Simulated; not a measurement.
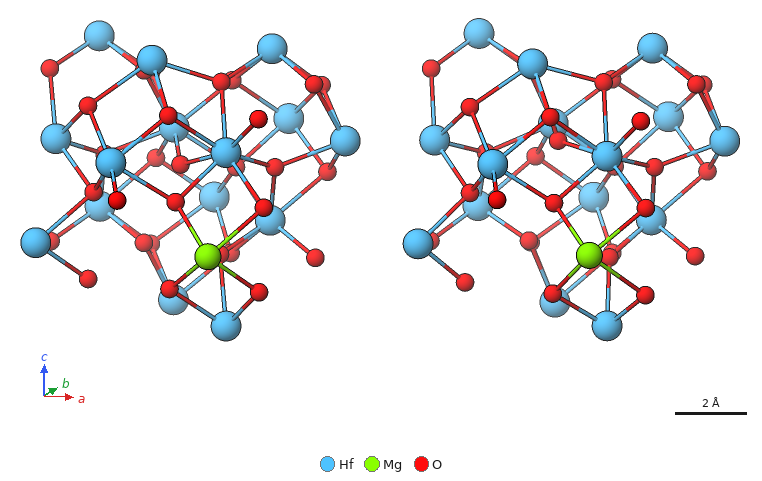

Two geometries of a defect cell of composition Hf30MgO64, drawn at one scale. One is the start of a relaxation, the other its converged end. The picture is a ball-and-stick view of the atoms within 5.0 Å of the atom that moves most (axes of the cell of the calculation (origin shifted)), seen from a free direction.

Computed with DFT, PBEsol, PAW, plane waves. Set-up: plane-wave cutoff 420 eV; k-point mesh 1 × 1 × 1; mesh shifted by (0.25, 0.25, 0.25); collinear spin; atoms relaxed in a fixed cell; force threshold 0.03 eV/Å; at most 80 steps.

Which of the two is the end point?

Answer. The right one is the relaxed one. Over 9 geometry steps the energy falls by 2.101 eV per cell of the calculation. Largest force component: 1.5 eV/Å at the start, 0.027 eV/Å at the end. The atom that moves furthest is an O atom (0.73 Å roughly along +c). Largest moves by element: O 0.73 Å, Hf 0.14 Å, Mg 0.07 Å. The cell stays as it was. Near-neighbour distances that change, for instance: Hf–O 3.375 → 2.560 Å, Mg–O 2.105 → 2.330 Å, Hf–O 2.270 → 2.128 Å, Hf–Hf 3.400 → 3.535 Å. New bonds form: Hf–O (3.38 → 2.56 Å). Bond angles that change, for instance: Hf–O–Hf 128.6° → 141.4°, Hf–O–Hf 124.3° → 136.4°, Hf–O–Hf 105.1° → 114.4°.

Run time: the PBEsol relaxation behind this (95 atoms in its input) needed 15 s (wall time) on one NVIDIA GB200 GPU, with 8 threads of Arm Neoverse V2. Launch command: `dft run in.yaml --threads 8 --pin off --max-ram 118750MiB --runs-dir r --events-out ev --progress --plain --backend cuda --devices 0, --max-vram 170GiB`. The host was shared, so the time is rough. The program was a development build.
